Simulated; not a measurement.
## Run report: Si$_{2}$H$_{5}$Cl$_{2}$F, molecular dynamics (part 1 of 2)

System: Si$_{2}$H$_{5}$Cl$_{2}$F.
Method: RKS PBE0-D4/def2-SVP.

It belongs to a series of runs on one base structure; here: dynamics from the highest image of the converged band. Figures and captions count atoms from 1; the log counts them from 0 in places.

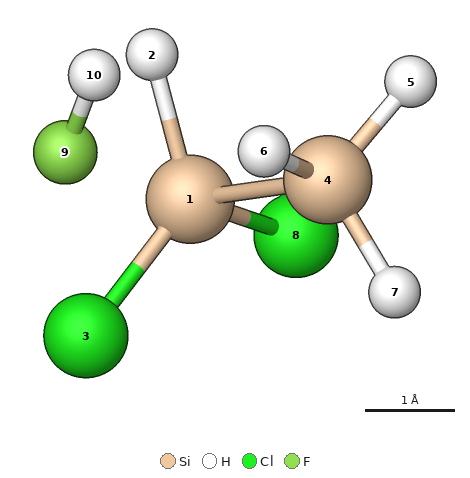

*The structure as given in the input (ball-and-stick view, seen at a tilt; atoms are numbered from 1 in the order of the input).*

Bond lengths as drawn: Cl–Si 2.07 Å, F–H 1.16 Å, H–Si 1.49 to 1.72 Å and Si–Si 2.34 Å.

Key numbers

```csv
quantity,value
outcome,finished
mean temperature over the second half,513 K
trajectory,"77 steps, 38.5 fs"
ensemble,nve
temperature in the input,300.0 K
time step,0.5 fs
potential energy (last step),−43568.2051 eV
mean-field energy (last step),−43567.9512 eV
largest force (length of the vector) (last step),1.865 eV/Å
hardware,"2 threads of Arm Neoverse V2, 24 GiB of memory available, shared host"
wall time,3.9 min (CPU time 7.6 min)
peak memory,0.27 GiB
```

So short a trajectory is not equilibrated.

Input file
```yaml
crystal:
  periodic: [false, false, false]
  atoms:
    - { symbol: Si, position_ang: [0.199241, -0.187117, -0.078508] }
    - { symbol: H, position_ang: [-0.437558, 0.001762, 1.505834] }
    - { symbol: Cl, position_ang: [2.15486, 0.33096, -0.523704] }
    - { symbol: Si, position_ang: [-0.957118, 1.755861, -0.694302] }
    - { symbol: H, position_ang: [-2.413855, 1.571035, -0.410897] }
    - { symbol: H, position_ang: [-0.442492, 2.904139, 0.113474] }
    - { symbol: H, position_ang: [-0.751191, 2.025154, -2.148762] }
    - { symbol: Cl, position_ang: [-0.677401, -1.626185, -1.276948] }
    - { symbol: F, position_ang: [0.848105, -1.551509, 1.097147] }
    - { symbol: H, position_ang: [0.133007, -0.833301, 1.652766] }
basis:
  gaussian: { orbitals: def2-SVP }
hamiltonian:
  xc: pbe0
  dispersion: d4
md:
  timestep: 0.5
  n_steps: 77
  ensemble: nve
  temperature: 300.0
  initial_velocities: maxwell_boltzmann
  seed: 9149
```

Run as:
```bash
dft run input.yaml --threads 2 --pin off --max-ram 3072MiB --backend cpu --events-out ev --progress --plain --runs-dir out
```

Log
```
Engine: dft, aarch64-unknown-linux-gnu
Functional definition: PBE0
  parameter a = 0.25
  parameter kappa = 0.804
  parameter beta = 0.06672455060314922
  exchange = (1 - a)*pbe_x(kappa = kappa, mu = beta*pi^2/3) + a*exact_x
  correlation = pbe_c(beta = beta)
1111 factors; integrals over basis functions are off by at most 2.2e-4 eV
mean field evaluation 1: about -43566.0852 eV, gradient 2.7e1 eV
mean field evaluation 2: about -43564.3514 eV, gradient 4.4e1 eV
mean field evaluation 4: about -43567.4514 eV, gradient 1.3e0 eV
mean field evaluation 8: about -43567.4528 eV, gradient 1.2e-2 eV
mean field -43567.45275830 eV, -1601.0743577875 hartree, gradient 7.3e-5 eV, S^2 0.000000; 0 other end points of the search recorded, 0 dependent functions left out
the calculation of the forces begins
reference -43567.45278469 eV, -1601.0743587571 hartree; 38, 38 occupied and 73, 73 virtual orbitals, 1111 factors
md step     0: t =     0.00 fs  T =   300.0 K  F+E_penalty+E_count = -43567.71595145 eV  E_kin = 0.310224 eV  conserved = -43567.40572746 eV  (22 SCF iters)
these checks for a lower state are left out or cut short: starts, cluster_reference, orbital_swaps, neighbouring_geometries, increment
1111 factors; integrals over basis functions are off by at most 2.2e-4 eV
mean field evaluation 16: about -43567.4487 eV, gradient 3.4e-2 eV
mean field -43567.44871095 eV, -1601.0742090501 hartree, gradient 3.9e-5 eV, S^2 0.000000; 0 other end points of the search recorded, 0 dependent functions left out
the calculation of the forces begins
reference -43567.44873730 eV, -1601.0742100183 hartree; 38, 38 occupied and 73, 73 virtual orbitals, 1111 factors
md step     1: t =     0.50 fs  T =   296.1 K  F+E_penalty+E_count = -43567.71189143 eV  E_kin = 0.306189 eV  conserved = -43567.40570276 eV  (26 SCF iters)
[... from here on the SCF iterations and repeated set-up lines of each step are left out, up to the last step ...]
md step     2: t =     1.00 fs  T =   284.9 K  F+E_penalty+E_count = -43567.70023608 eV  E_kin = 0.294635 eV  conserved = -43567.40560114 eV  (25 SCF iters)
md step     3: t =     1.50 fs  T =   268.1 K  F+E_penalty+E_count = -43567.68264992 eV  E_kin = 0.277215 eV  conserved = -43567.40543445 eV  (25 SCF iters)
md step     4: t =     2.00 fs  T =   248.1 K  F+E_penalty+E_count = -43567.66180083 eV  E_kin = 0.256569 eV  conserved = -43567.40523153 eV  (25 SCF iters)
md step     5: t =     2.50 fs  T =   228.1 K  F+E_penalty+E_count = -43567.64090654 eV  E_kin = 0.235874 eV  conserved = -43567.40503209 eV  (25 SCF iters)
md step     6: t =     3.00 fs  T =   211.0 K  F+E_penalty+E_count = -43567.62311075 eV  E_kin = 0.218232 eV  conserved = -43567.40487883 eV  (22 SCF iters)
md step     7: t =     3.50 fs  T =   199.2 K  F+E_penalty+E_count = -43567.61082689 eV  E_kin = 0.206023 eV  conserved = -43567.40480418 eV  (22 SCF iters)
md step     8: t =     4.00 fs  T =   193.8 K  F+E_penalty+E_count = -43567.60523681 eV  E_kin = 0.200416 eV  conserved = -43567.40482086 eV  (22 SCF iters)
md step     9: t =     4.50 fs  T =   194.5 K  F+E_penalty+E_count = -43567.60609252 eV  E_kin = 0.201174 eV  conserved = -43567.40491830 eV  (22 SCF iters)
md step    10: t =     5.00 fs  T =   200.0 K  F+E_penalty+E_count = -43567.61187389 eV  E_kin = 0.206806 eV  conserved = -43567.40506755 eV  (22 SCF iters)
md step    11: t =     5.50 fs  T =   207.9 K  F+E_penalty+E_count = -43567.62023224 eV  E_kin = 0.215001 eV  conserved = -43567.40523098 eV  (22 SCF iters)
md step    12: t =     6.00 fs  T =   215.8 K  F+E_penalty+E_count = -43567.62856879 eV  E_kin = 0.223195 eV  conserved = -43567.40537393 eV  (25 SCF iters)
md step    13: t =     6.50 fs  T =   221.6 K  F+E_penalty+E_count = -43567.63457919 eV  E_kin = 0.229107 eV  conserved = -43567.40547174 eV  (26 SCF iters)
md step    14: t =     7.00 fs  T =   223.5 K  F+E_penalty+E_count = -43567.63664758 eV  E_kin = 0.231135 eV  conserved = -43567.40551254 eV  (26 SCF iters)
md step    15: t =     7.50 fs  T =   221.0 K  F+E_penalty+E_count = -43567.63404585 eV  E_kin = 0.228548 eV  conserved = -43567.40549751 eV  (26 SCF iters)
md step    16: t =     8.00 fs  T =   214.2 K  F+E_penalty+E_count = -43567.62694603 eV  E_kin = 0.221512 eV  conserved = -43567.40543406 eV  (26 SCF iters)
md step    17: t =     8.50 fs  T =   204.0 K  F+E_penalty+E_count = -43567.61630238 eV  E_kin = 0.210968 eV  conserved = -43567.40533479 eV  (25 SCF iters)
md step    18: t =     9.00 fs  T =   191.9 K  F+E_penalty+E_count = -43567.60364634 eV  E_kin = 0.198429 eV  conserved = -43567.40521701 eV  (25 SCF iters)
md step    19: t =     9.50 fs  T =   179.6 K  F+E_penalty+E_count = -43567.59082809 eV  E_kin = 0.185732 eV  conserved = -43567.40509640 eV  (26 SCF iters)
md step    20: t =    10.00 fs  T =   169.0 K  F+E_penalty+E_count = -43567.57974889 eV  E_kin = 0.174759 eV  conserved = -43567.40498996 eV  (22 SCF iters)
md step    21: t =    10.50 fs  T =   161.7 K  F+E_penalty+E_count = -43567.57209238 eV  E_kin = 0.167180 eV  conserved = -43567.40491215 eV  (23 SCF iters)
md step    22: t =    11.00 fs  T =   158.8 K  F+E_penalty+E_count = -43567.56909028 eV  E_kin = 0.164216 eV  conserved = -43567.40487416 eV  (23 SCF iters)
md step    23: t =    11.50 fs  T =   161.0 K  F+E_penalty+E_count = -43567.57134441 eV  E_kin = 0.166463 eV  conserved = -43567.40488176 eV  (23 SCF iters)
md step    24: t =    12.00 fs  T =   168.1 K  F+E_penalty+E_count = -43567.57873289 eV  E_kin = 0.173798 eV  conserved = -43567.40493498 eV  (24 SCF iters)
md step    25: t =    12.50 fs  T =   179.3 K  F+E_penalty+E_count = -43567.59041358 eV  E_kin = 0.185387 eV  conserved = -43567.40502702 eV  (23 SCF iters)
md step    26: t =    13.00 fs  T =   193.2 K  F+E_penalty+E_count = -43567.60493123 eV  E_kin = 0.199785 eV  conserved = -43567.40514610 eV  (25 SCF iters)
md step    27: t =    13.50 fs  T =   208.0 K  F+E_penalty+E_count = -43567.62041254 eV  E_kin = 0.215137 eV  conserved = -43567.40527541 eV  (26 SCF iters)
md step    28: t =    14.00 fs  T =   221.9 K  F+E_penalty+E_count = -43567.63483286 eV  E_kin = 0.229436 eV  conserved = -43567.40539644 eV  (26 SCF iters)
md step    29: t =    14.50 fs  T =   232.9 K  F+E_penalty+E_count = -43567.64631908 eV  E_kin = 0.240830 eV  conserved = -43567.40548890 eV  (25 SCF iters)
md step    30: t =    15.00 fs  T =   239.8 K  F+E_penalty+E_count = -43567.65346319 eV  E_kin = 0.247927 eV  conserved = -43567.40553607 eV  (25 SCF iters)
md step    31: t =    15.50 fs  T =   241.8 K  F+E_penalty+E_count = -43567.65559476 eV  E_kin = 0.250068 eV  conserved = -43567.40552640 eV  (25 SCF iters)
md step    32: t =    16.00 fs  T =   239.3 K  F+E_penalty+E_count = -43567.65296397 eV  E_kin = 0.247506 eV  conserved = -43567.40545778 eV  (26 SCF iters)
md step    33: t =    16.50 fs  T =   233.5 K  F+E_penalty+E_count = -43567.64676986 eV  E_kin = 0.241430 eV  conserved = -43567.40533952 eV  (24 SCF iters, 3 dispersion substeps)
md step    34: t =    17.00 fs  T =   226.1 K  F+E_penalty+E_count = -43567.63898883 eV  E_kin = 0.233791 eV  conserved = -43567.40519784 eV  (24 SCF iters, 3 dispersion substeps)
md step    35: t =    17.50 fs  T =   219.4 K  F+E_penalty+E_count = -43567.63197818 eV  E_kin = 0.226910 eV  conserved = -43567.40506845 eV  (24 SCF iters, 3 dispersion substeps)
md step    36: t =    18.00 fs  T =   215.6 K  F+E_penalty+E_count = -43567.62793070 eV  E_kin = 0.222943 eV  conserved = -43567.40498778 eV  (24 SCF iters, 3 dispersion substeps)
md step    37: t =    18.50 fs  T =   216.0 K  F+E_penalty+E_count = -43567.62832655 eV  E_kin = 0.223348 eV  conserved = -43567.40497891 eV  (25 SCF iters, 3 dispersion substeps)
md step    38: t =    19.00 fs  T =   221.0 K  F+E_penalty+E_count = -43567.63359159 eV  E_kin = 0.228553 eV  conserved = -43567.40503861 eV  (24 SCF iters, 3 dispersion substeps)
md step    39: t =    19.50 fs  T =   230.2 K  F+E_penalty+E_count = -43567.64314368 eV  E_kin = 0.238009 eV  conserved = -43567.40513444 eV  (24 SCF iters, 3 dispersion substeps)
md step    40: t =    20.00 fs  T =   242.4 K  F+E_penalty+E_count = -43567.65586335 eV  E_kin = 0.250646 eV  conserved = -43567.40521690 eV  (24 SCF iters, 3 dispersion substeps)
md step    41: t =    20.50 fs  T =   256.8 K  F+E_penalty+E_count = -43567.67079407 eV  E_kin = 0.265546 eV  conserved = -43567.40524773 eV  (23 SCF iters, 3 dispersion substeps)
md step    42: t =    21.00 fs  T =   273.1 K  F+E_penalty+E_count = -43567.68765688 eV  E_kin = 0.282426 eV  conserved = -43567.40523070 eV  (23 SCF iters, 3 dispersion substeps)
md step    43: t =    21.50 fs  T =   291.6 K  F+E_penalty+E_count = -43567.70674985 eV  E_kin = 0.301532 eV  conserved = -43567.40521812 eV  (23 SCF iters, 3 dispersion substeps)
md step    44: t =    22.00 fs  T =   312.2 K  F+E_penalty+E_count = -43567.72816455 eV  E_kin = 0.322885 eV  conserved = -43567.40527906 eV  (23 SCF iters, 3 dispersion substeps)
md step    45: t =    22.50 fs  T =   334.0 K  F+E_penalty+E_count = -43567.75083306 eV  E_kin = 0.345397 eV  conserved = -43567.40543636 eV  (23 SCF iters, 3 dispersion substeps)
md step    46: t =    23.00 fs  T =   354.5 K  F+E_penalty+E_count = -43567.77225554 eV  E_kin = 0.366618 eV  conserved = -43567.40563769 eV  (23 SCF iters, 3 dispersion substeps)
md step    47: t =    23.50 fs  T =   370.9 K  F+E_penalty+E_count = -43567.78931784 eV  E_kin = 0.383533 eV  conserved = -43567.40578517 eV  (24 SCF iters, 3 dispersion substeps)
md step    48: t =    24.00 fs  T =   381.0 K  F+E_penalty+E_count = -43567.79976402 eV  E_kin = 0.393965 eV  conserved = -43567.40579935 eV  (24 SCF iters, 3 dispersion substeps)
md step    49: t =    24.50 fs  T =   384.6 K  F+E_penalty+E_count = -43567.80341044 eV  E_kin = 0.397750 eV  conserved = -43567.40566081 eV  (24 SCF iters, 3 dispersion substeps)
md step    50: t =    25.00 fs  T =   384.0 K  F+E_penalty+E_count = -43567.80246739 eV  E_kin = 0.397059 eV  conserved = -43567.40540881 eV  (23 SCF iters, 3 dispersion substeps)
md step    51: t =    25.50 fs  T =   382.8 K  F+E_penalty+E_count = -43567.80094428 eV  E_kin = 0.395827 eV  conserved = -43567.40511735 eV  (23 SCF iters, 3 dispersion substeps)
md step    52: t =    26.00 fs  T =   385.5 K  F+E_penalty+E_count = -43567.80349745 eV  E_kin = 0.398631 eV  conserved = -43567.40486681 eV  (23 SCF iters, 3 dispersion substeps)
md step    53: t =    26.50 fs  T =   395.9 K  F+E_penalty+E_count = -43567.81413789 eV  E_kin = 0.409409 eV  conserved = -43567.40472914 eV  (23 SCF iters, 3 dispersion substeps)
md step    54: t =    27.00 fs  T =   416.1 K  F+E_penalty+E_count = -43567.83507884 eV  E_kin = 0.430322 eV  conserved = -43567.40475723 eV  (23 SCF iters, 3 dispersion substeps)
md step    55: t =    27.50 fs  T =   445.7 K  F+E_penalty+E_count = -43567.86591238 eV  E_kin = 0.460940 eV  conserved = -43567.40497202 eV  (23 SCF iters, 3 dispersion substeps)
md step    56: t =    28.00 fs  T =   481.6 K  F+E_penalty+E_count = -43567.90331412 eV  E_kin = 0.497969 eV  conserved = -43567.40534540 eV  (23 SCF iters, 3 dispersion substeps)
md step    57: t =    28.50 fs  T =   518.1 K  F+E_penalty+E_count = -43567.94155301 eV  E_kin = 0.535774 eV  conserved = -43567.40577934 eV  (23 SCF iters, 3 dispersion substeps)
md step    58: t =    29.00 fs  T =   549.3 K  F+E_penalty+E_count = -43567.97409524 eV  E_kin = 0.567991 eV  conserved = -43567.40610390 eV  (23 SCF iters, 3 dispersion substeps)
md step    59: t =    29.50 fs  T =   570.7 K  F+E_penalty+E_count = -43567.99624044 eV  E_kin = 0.590105 eV  conserved = -43567.40613560 eV  (23 SCF iters, 3 dispersion substeps)
md step    60: t =    30.00 fs  T =   582.1 K  F+E_penalty+E_count = -43568.00779302 eV  E_kin = 0.601975 eV  conserved = -43567.40581851 eV  (24 SCF iters, 3 dispersion substeps)
md step    61: t =    30.50 fs  T =   588.3 K  F+E_penalty+E_count = -43568.01369545 eV  E_kin = 0.608344 eV  conserved = -43567.40535164 eV  (23 SCF iters, 3 dispersion substeps)
md step    62: t =    31.00 fs  T =   595.6 K  F+E_penalty+E_count = -43568.02097090 eV  E_kin = 0.615877 eV  conserved = -43567.40509424 eV  (23 SCF iters, 3 dispersion substeps)
md step    63: t =    31.50 fs  T =   607.5 K  F+E_penalty+E_count = -43568.03346787 eV  E_kin = 0.628219 eV  conserved = -43567.40524930 eV  (23 SCF iters, 3 dispersion substeps)
md step    64: t =    32.00 fs  T =   622.1 K  F+E_penalty+E_count = -43568.04898117 eV  E_kin = 0.643332 eV  conserved = -43567.40564886 eV  (23 SCF iters, 3 dispersion substeps)
md step    65: t =    32.50 fs  T =   634.1 K  F+E_penalty+E_count = -43568.06166895 eV  E_kin = 0.655734 eV  conserved = -43567.40593510 eV  (23 SCF iters, 3 dispersion substeps)
md step    66: t =    33.00 fs  T =   639.6 K  F+E_penalty+E_count = -43568.06726261 eV  E_kin = 0.661368 eV  conserved = -43567.40589433 eV  (23 SCF iters, 3 dispersion substeps)
md step    67: t =    33.50 fs  T =   639.0 K  F+E_penalty+E_count = -43568.06632804 eV  E_kin = 0.660752 eV  conserved = -43567.40557571 eV  (23 SCF iters, 3 dispersion substeps)
md step    68: t =    34.00 fs  T =   636.8 K  F+E_penalty+E_count = -43568.06371118 eV  E_kin = 0.658540 eV  conserved = -43567.40517083 eV  (23 SCF iters, 3 dispersion substeps)
md step    69: t =    34.50 fs  T =   639.1 K  F+E_penalty+E_count = -43568.06570232 eV  E_kin = 0.660836 eV  conserved = -43567.40486590 eV  (23 SCF iters, 3 dispersion substeps)
md step    70: t =    35.00 fs  T =   650.2 K  F+E_penalty+E_count = -43568.07712564 eV  E_kin = 0.672355 eV  conserved = -43567.40477014 eV  (23 SCF iters, 3 dispersion substeps)
md step    71: t =    35.50 fs  T =   671.7 K  F+E_penalty+E_count = -43568.09952252 eV  E_kin = 0.694607 eV  conserved = -43567.40491589 eV  (23 SCF iters, 3 dispersion substeps)
md step    72: t =    36.00 fs  T =   701.4 K  F+E_penalty+E_count = -43568.13056690 eV  E_kin = 0.725292 eV  conserved = -43567.40527446 eV  (23 SCF iters, 3 dispersion substeps)
md step    73: t =    36.50 fs  T =   733.8 K  F+E_penalty+E_count = -43568.16452628 eV  E_kin = 0.758767 eV  conserved = -43567.40575925 eV  (23 SCF iters, 3 dispersion substeps)
md step    74: t =    37.00 fs  T =   761.6 K  F+E_penalty+E_count = -43568.19372393 eV  E_kin = 0.787509 eV  conserved = -43567.40621508 eV  (23 SCF iters, 3 dispersion substeps)
md step    75: t =    37.50 fs  T =   778.2 K  F+E_penalty+E_count = -43568.21110688 eV  E_kin = 0.804683 eV  conserved = -43567.40642359 eV  (23 SCF iters, 3 dispersion substeps)
md step    76: t =    38.00 fs  T =   780.8 K  F+E_penalty+E_count = -43568.21365540 eV  E_kin = 0.807459 eV  conserved = -43567.40619590 eV  (23 SCF iters, 3 dispersion substeps)
these checks for a lower state are left out or cut short: starts, cluster_reference, orbital_swaps, neighbouring_geometries, increment
1111 factors; integrals over basis functions are off by at most 5.6e-4 eV
mean field -43567.95114297 eV, -1601.0926730863 hartree, gradient 4.4e-5 eV, S^2 0.000000; 0 other end points of the search recorded, 0 dependent functions left out
the calculation of the forces begins
reference -43567.95117012 eV, -1601.0926740839 hartree; 38, 38 occupied and 73, 73 virtual orbitals, 1111 factors
1111 factors; integrals over basis functions are off by at most 5.6e-4 eV
mean field -43567.95114297 eV, -1601.0926730863 hartree, gradient 4.4e-5 eV, S^2 0.000000; 1 other end points of the search recorded, 0 dependent functions left out
the calculation of the forces begins
reference -43567.95117012 eV, -1601.0926740839 hartree; 38, 38 occupied and 73, 73 virtual orbitals, 1111 factors
md step    77: t =    38.50 fs  T =   773.2 K  F+E_penalty+E_count = -43568.20511273 eV  E_kin = 0.799557 eV  conserved = -43567.40555577 eV  (25 SCF iters, 3 dispersion substeps)
```

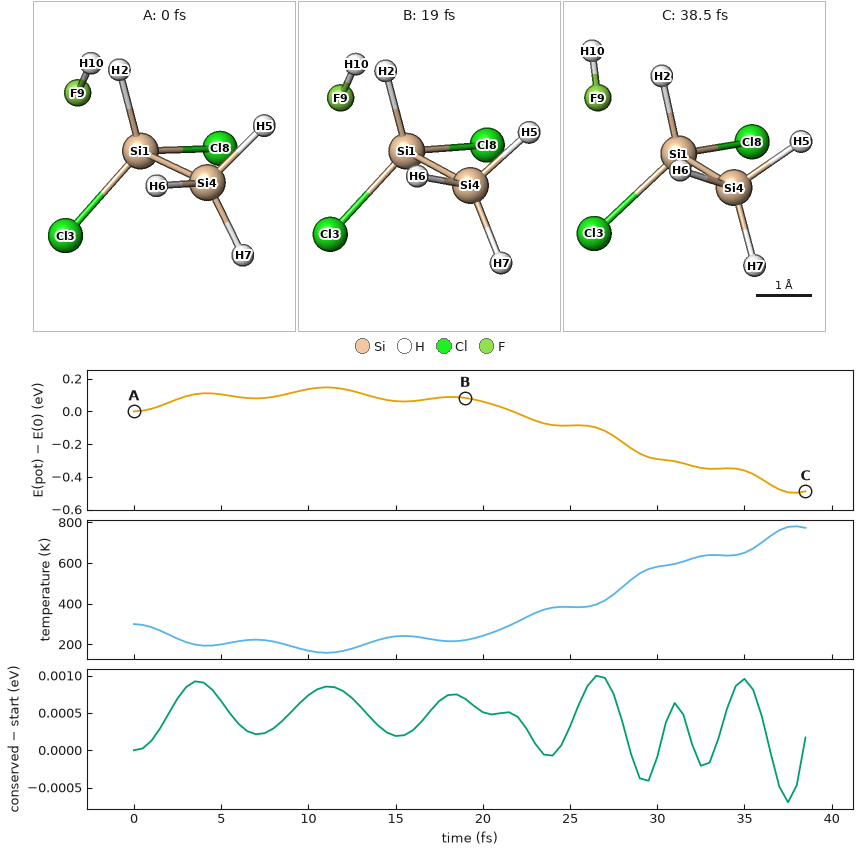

*Frames of the molecular dynamics (ball-and-stick, seen at a tilt) above the curves, on which the letters mark them.*

The trajectory kept here has 78 frames over 38.5 fs. The temperature starts at 300 K, ranges from 159 to 781 K and averages 513 K over the second half. The potential energy ends 0.489 eV below its first value. The conserved quantity stays within 0.0017 eV. After an unweighted best fit of the last frame on the first, the root-mean-square displacement is 0.38 Å, and H10 has moved furthest (0.94 Å).
